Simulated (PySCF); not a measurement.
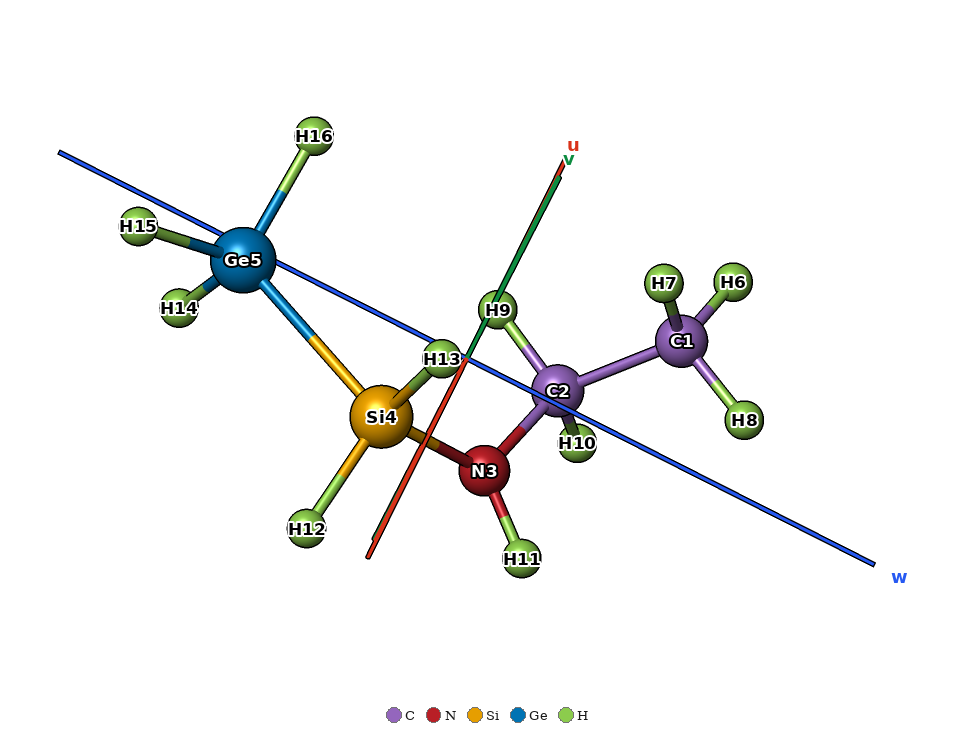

The lines u, v and w are the principal axes of the static dipole polarisability. Computed geometry: PBE0-D3(BJ)/def2-SVP optimisation. No frequency run is at hand to confirm it as a minimum. Computed with PBE0/def2-SVPD in cyclohexane (IEF-PCM) (PySCF 2.14.0).

### Along which axis is the molecule most polarisable, and along which least?

Most along w (close to the long direction C1···Ge5), least along v.

### Give the three principal values.

u 109.2, v 96.8, w 122.0 bohr³; mean 109.3, anisotropy 21.8 bohr³.

Cost: the TDDFT PBE0/def2-SVPD run behind this (16 atoms in its input) took 36 s of wall time on one thread (processor not recorded).
